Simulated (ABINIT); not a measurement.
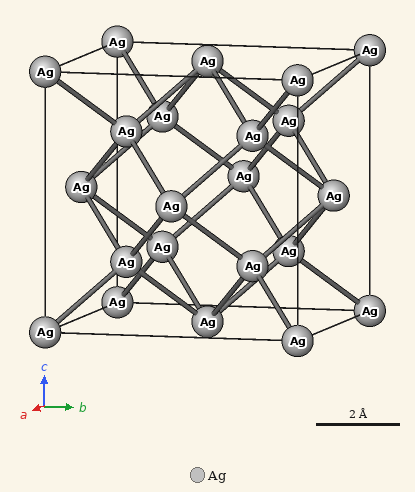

Fig. 1: The structure (ball-and-stick view of the cell 4 times as large as that of the calculation, set on its symmetry axes, seen slightly off an axis). An atom can appear more than once, as a periodic image. Near neighbours in the periodic cell (some may lie outside the picture): Ag has 4 Ag at 2.76 Å; Ag has 8 Ag at 2.76 Å.

## Run report: Ag, positron calculation (part 1 of 2)

Ag (Fm-3m, 3 atoms in the cell), computed with Kohn-Sham DFT of a periodic cell, PBE, JTH PAW PBE v2.0, no spin polarisation (ABINIT 10.8.3).

The structure was built on a prototype by a generator; it need not be a known phase.

The program's output
```
.Version 10.8.3 of ABINIT
 DATASET    1 : space group Fm -3 m (#225); Bravais cF (face-center cubic)
================================================================================
 Values of the parameters that define the memory need for DATASET  1.
     intxc =       0    ionmov =       0      iscf =      17    lmnmax =      18
     lnmax =       6     mgfft =      32  mpssoang =       3    mqgrid =    3001
     natom =       3  nloc_mem =       2    nspden =       1   nspinor =       1
    nsppol =       1      nsym =      48    n1xccc =       1    ntypat =       1
    occopt =       7   xclevel =       2
       mpw =        1478          nfft =       32768          nkpt =          10
 PAW method is used; the additional fine FFT grid is defined by:
   mgfftf=        48    nfftf =    110592
================================================================================
================================================================================

 DATASET    2 : space group Fm -3 m (#225); Bravais cF (face-center cubic)
================================================================================
 Values of the parameters that define the memory need for DATASET  2.
     intxc =       0    ionmov =       0      iscf =      17    lmnmax =      18
     lnmax =       6     mgfft =      32  mpssoang =       3    mqgrid =    3001
     natom =       3  nloc_mem =       2    nspden =       1   nspinor =       1
    nsppol =       1      nsym =      48    n1xccc =       1    ntypat =       1
    occopt =       2   xclevel =       2
       mpw =         730          nfft =       32768          nkpt =           1
 PAW method is used; the additional fine FFT grid is defined by:
   mgfftf=        48    nfftf =    110592
================================================================================
================================================================================

--------------------------------------------------------------------------------
------------- Echo of variables that govern the present computation ------------
--------------------------------------------------------------------------------
 -outvars: echo values of preprocessed input variables --------
            acell      8.5244244255E+00  8.5244244255E+00  8.5244244255E+00 Bohr
              amu      1.07868200E+02
             ecut      1.70000000E+01 Hartree
           getden1          0
           getden2          1
              ixc          11
      ixcpositron1          1
      ixcpositron2         11
           jdtset        1    2
           kptopt1          1
           kptopt2          0
         kptrlatt        5    0    0      0    5    0      0    0    5
          kptrlen1     4.26221221E+01
          kptrlen2     3.00000000E+01
            natom           3
            nband1         21
            nband2          1
           ndtset           2
            ngfft          32      32      32
          ngfftdg          48      48      48
             nkpt1         10
             nkpt2          1
            nline1          4
            nline2         10
           nnsclo1          0
           nnsclo2          2
            nstep          80
             nsym          48
           ntypat           1
           occopt1          7
           occopt2          2
        optforces1          2
        optforces2          0
        optstress1          1
        optstress2          0
        pawecutdg      3.40000000E+01 Hartree
         positron1          0
         positron2          1
           prtden1          1
           prtden2          0
        prtebands           0
           prteig           0
            prtwf           0
            rprim      0.0000000000E+00  7.0710678120E-01  7.0710678120E-01
                       7.0710678120E-01  0.0000000000E+00  7.0710678120E-01
                       7.0710678120E-01  7.0710678120E-01  0.0000000000E+00
           shiftk1     0.00000000E+00  0.00000000E+00  0.00000000E+00
           shiftk2     5.00000000E-01  5.00000000E-01  5.00000000E-01
          spgroup         225
           toldfe1     0.00000000E+00 Hartree
           toldfe2     1.00000000E-07 Hartree
           tolvrs1     1.00000000E-10
           tolvrs2     0.00000000E+00
           tsmear1     1.83746611E-04 Hartree
           tsmear2     1.00000000E-02 Hartree
            typat      1  1  1
           useylm           1
           xangst      1.5948549989E+00  1.5948549989E+00  1.5948549989E+00
                       4.7845649968E+00  4.7845649968E+00  4.7845649968E+00
                       0.0000000000E+00  0.0000000000E+00  0.0000000000E+00
            xcart      3.0138391585E+00  3.0138391585E+00  3.0138391585E+00
                       9.0415174756E+00  9.0415174756E+00  9.0415174756E+00
                       0.0000000000E+00  0.0000000000E+00  0.0000000000E+00
             xred      2.5000000000E-01  2.5000000000E-01  2.5000000000E-01
                       7.5000000000E-01  7.5000000000E-01  7.5000000000E-01
                       0.0000000000E+00  0.0000000000E+00  0.0000000000E+00
            znucl       47.00000

================================================================================

 chkinp: Checking input parameters for consistency, jdtset=   1.

 chkinp: Checking input parameters for consistency, jdtset=   2.

================================================================================
== DATASET  1 ==================================================================

--- !DatasetInfo
iteration_state: {dtset: 1, }
dimensions: {natom: 3, nkpt: 10, mband: 21, nsppol: 1, nspinor: 1, nspden: 1, mpw: 1478, }
cutoff_energies: {ecut:  17.0, pawecutdg:  34.0, }
electrons: {nelect:   3.30000000E+01, charge:   0.00000000E+00, occopt:   7.00000000E+00, tsmear:   1.83746611E-04, }
meta: {optdriver: 0, ionmov: 0, optcell: 0, iscf: 17, paral_kgb: 0, }
...

 Exchange-correlation functional for the present dataset will be:
  GGA: Perdew-Burke-Ernzerhof functional - ixc=11
  J.P.Perdew, K.Burke, M.Ernzerhof, PRL 77, 3865 (1996)

 Real(R)+Recip(G) space primitive vectors, cartesian coordinates (Bohr,Bohr^-1):
 R(1)=  0.0000000  6.0276783  6.0276783  G(1)= -0.0829507  0.0829507  0.0829507
 R(2)=  6.0276783  0.0000000  6.0276783  G(2)=  0.0829507 -0.0829507  0.0829507
 R(3)=  6.0276783  6.0276783  0.0000000  G(3)=  0.0829507  0.0829507 -0.0829507
 Unit cell volume ucvol=  4.3800614E+02 bohr^3
 Angles (23,13,12)=  6.00000000E+01  6.00000000E+01  6.00000000E+01 degrees

 Coarse grid specifications (used for wave-functions):

 getcut: wavevector=  0.0000  0.0000  0.0000  ngfft=  32  32  32
         ecut(hartree)=     17.000   => boxcut(ratio)=   2.02253

 Fine grid specifications (used for densities):

 getcut: wavevector=  0.0000  0.0000  0.0000  ngfft=  48  48  48
         ecut(hartree)=     34.000   => boxcut(ratio)=   2.14522

--- Pseudopotential description ------------------------------------------------
- pspini: atom type   1  psp file is ./Ag.GGA_PBE-JTH.xml
 Pseudopotential format is: paw10
 basis_size (lnmax)=  6 (lmn_size= 18), orbitals=   0   0   1   1   2   2
 Spheres core radius: rc_sph= 2.51516130
 Shapefunction is BESSEL type: shapef(r,l)=aa(1,l)*jl(q(1,l)*r)+aa(2,l)*jl(q(2,l)*r)
 Radius for shape functions =  2.20290272
 Compensation charge density is not taken into account in XC energy/potential

   4.00344713E+03                                ecore*ucvol(ha*bohr**3)
--------------------------------------------------------------------------------

================================================================================

--- !BeginCycle
iteration_state: {dtset: 1, }
solver: {iscf: 17, nstep: 80, nline: 4, wfoptalg: 10, }
tolerances: {tolvrs: 1.00E-10, }
...

     iter   Etot(hartree)      deltaE(h)  residm     nres2
 ETOT  1  -114.61519402657    -1.146E+02 1.235E-01 8.301E+00
 ETOT  2  -114.63451246357    -1.932E-02 1.387E-03 1.491E+00
 ETOT  3  -114.62840253874     6.110E-03 1.770E-04 2.219E-02
 ETOT  4  -114.62835756443     4.497E-05 8.684E-05 2.905E-03
 ETOT  5  -114.62834634557     1.122E-05 9.209E-06 1.325E-04
 ETOT  6  -114.62834699069    -6.451E-07 8.511E-06 1.846E-04
 ETOT  7  -114.62834666853     3.222E-07 7.542E-07 2.218E-06
 ETOT  8  -114.62834670058    -3.205E-08 2.383E-06 3.755E-07
 ETOT  9  -114.62834670202    -1.438E-09 2.547E-07 5.111E-09
 ETOT 10  -114.62834670219    -1.765E-10 8.917E-07 9.729E-11

 At SCF step   10       nres2   =  9.73E-11 < tolvrs=  1.00E-10 =>converged.

 Cartesian components of stress tensor (hartree/bohr^3)
  sigma(1 1)=  2.67871614E-06  sigma(3 2)=  0.00000000E+00
  sigma(2 2)=  2.67871614E-06  sigma(3 1)=  0.00000000E+00
  sigma(3 3)=  2.67871614E-06  sigma(2 1)=  0.00000000E+00

--- !ResultsGS
iteration_state: {dtset: 1, }
comment   : Summary of ground state results
lattice_vectors:
- [  0.0000000,   6.0276783,   6.0276783, ]
- [  6.0276783,   0.0000000,   6.0276783, ]
- [  6.0276783,   6.0276783,   0.0000000, ]
lattice_lengths: [   8.52442,    8.52442,    8.52442, ]
lattice_angles: [ 60.000,  60.000,  60.000, ] # degrees, (23, 13, 12)
lattice_volume:   4.3800614E+02
convergence: {deltae: -1.765E-10, res2:  9.729E-11, residm:  8.917E-07, diffor: null, }
etotal    :  -1.14628347E+02
entropy   :   0.00000000E+00
fermie    :   8.63767634E-02
cartesian_stress_tensor: # hartree/bohr^3
- [  2.67871614E-06,   0.00000000E+00,   0.00000000E+00, ]
- [  0.00000000E+00,   2.67871614E-06,   0.00000000E+00, ]
- [  0.00000000E+00,   0.00000000E+00,   2.67871614E-06, ]
pressure_GPa:  -7.8811E-02
xred      :
- [  2.5000E-01,   2.5000E-01,   2.5000E-01, Ag]
- [  7.5000E-01,   7.5000E-01,   7.5000E-01, Ag]
- [  0.0000E+00,   0.0000E+00,   0.0000E+00, Ag]
cartesian_forces: # hartree/bohr
- [ -1.11678373E-28,   3.72261242E-29,  -7.44522485E-30, ]
- [  6.70070236E-29,   3.72261242E-29,  -7.44522485E-30, ]
- [  4.46713491E-29,  -7.44522485E-29,   1.48904497E-29, ]
force_length_stats: {min:   7.70140047E-29, max:   1.17954545E-28, mean:   9.43538793E-29, }
...

 Integrated electronic density in atomic spheres:
 ------------------------------------------------
 Atom  Sphere_radius  Integrated_density
    1        2.51516          9.72245534
    2        2.51516          9.72245534
    3        2.51516          9.83083878

================================================================================

 ----iterations are completed or convergence reached----

 Mean square residual over all n,k,spin=   54.459E-10; max=  89.169E-08
 reduced coordinates (array xred) for    3 atoms
       0.250000000000      0.250000000000      0.250000000000
       0.750000000000      0.750000000000      0.750000000000
       0.000000000000      0.000000000000      0.000000000000
 rms dE/dt=  5.2336E-28; max dE/dt=  1.0771E-27; dE/dt below (all hartree)
    1      -0.000000000000      0.000000000000      0.000000000000
    2      -0.000000000000      0.000000000000     -0.000000000000
    3       0.000000000000      0.000000000000      0.000000000000

 cartesian coordinates (angstrom) at end:
    1      1.59485499894923     1.59485499894923     1.59485499894923
    2      4.78456499684768     4.78456499684768     4.78456499684768
    3      0.00000000000000     0.00000000000000     0.00000000000000

 cartesian forces (hartree/bohr) at end:
    1     -0.00000000000000     0.00000000000000    -0.00000000000000
    2      0.00000000000000     0.00000000000000    -0.00000000000000
    3      0.00000000000000    -0.00000000000000     0.00000000000000
 frms,max,avg= 5.5382331E-29 1.1167837E-28   0.000E+00  0.000E+00  0.000E+00 h/b
```

Run time: the ABINIT run behind this (3 atoms in its input) needed 10 s of wall time on one thread of Arm Neoverse V2. The command was `abinit run.abi > log 2>&1`. The host was shared, so the time is rough.
